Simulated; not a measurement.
**Abstraction of Cl: GeH(CH3)Cl2 + SbH2 → GeH(CH3)Cl + SbH2Cl**

Species: GeH(CH3)Cl2, singlet; SbH2 `[SbH2]`, doublet; GeH(CH3)Cl, doublet; SbH2Cl `[Cl][SbH2]`, singlet. A radical takes Cl: the energy is the difference in strength between the Ge–Cl bond broken and the Sb–Cl bond made.

Shapes, held fixed at every level: PBE0-D4/def2-TZVP. Programs: an electronic-structure code. The zero-point and thermal change to 298 K, harmonic and unscaled (PBE0-D4/def2-TZVP), is +0.3 kJ/mol.

| level | kind | ΔH(298 K) (kJ/mol) | less CCSD(T)/def2-TZVPP |
| --- | --- | --- | --- |
| PBE-D4/def2-TZVPP | GGA | +81.5 | -29.5 |
| r2SCAN-D4/def2-TZVPP | meta-GGA | +93.9 | -17.1 |
| BHLYP-D4/def2-TZVPP | global hybrid | +100.1 | -10.9 |
| PBE0-D4/def2-TZVPP | global hybrid | +94.1 | -16.9 |
| wB97X-V/def2-TZVPP | range-separated hybrid | +100.5 | -10.5 |
| MP2/def2-SVP | perturbation theory | +129.0 | +18.0 |
| CCSD/def2-TZVPP | coupled cluster or CI | +112.7 | +1.7 |
| CCSD(T)/def2-TZVPP | coupled cluster or CI | +111.0 | 0.0 |

The highest level, CCSD(T)/def2-TZVPP, gives ΔH(298 K) = +111.0 kJ/mol; the levels span +81.5 to +129.0. The column of differences is taken from that level and isn't an error. No measured value is set beside it here. Open shells run unrestricted unless RO is named. For atoms past krypton def2 sets carry core potentials with scalar relativity. Relativity is left out for Ge unless named. Correlated rows may include outer-core shells of Ge, Sb, which these sets cover unevenly.

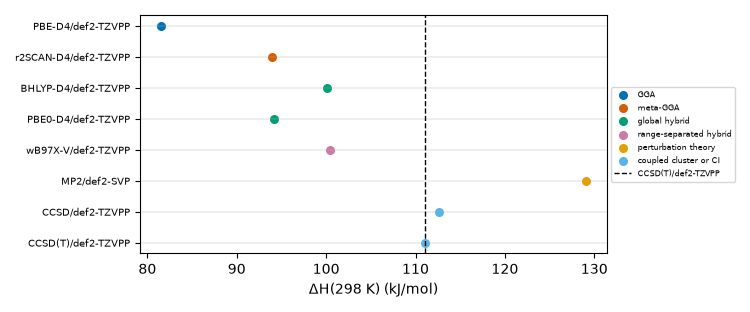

The values of the table, level by level.

Time and hardware: 32 timed runs behind this (inputs of 3 to 8 atoms) needed 0.5 s to 2.4 min of wall time each (median 1.9 s), on 2 to 4 threads of AMD EPYC 9R45 (where recorded). Of these: PBE-D4/def2-TZVPP single point (4 runs), 0.55 to 2.4 s each; PBE0-D4/def2-TZVP vibrational analysis (4 runs), 2.1 to 66 s each. Each time covers all that its run computed. Some hosts were shared with other jobs. The program was a development build.
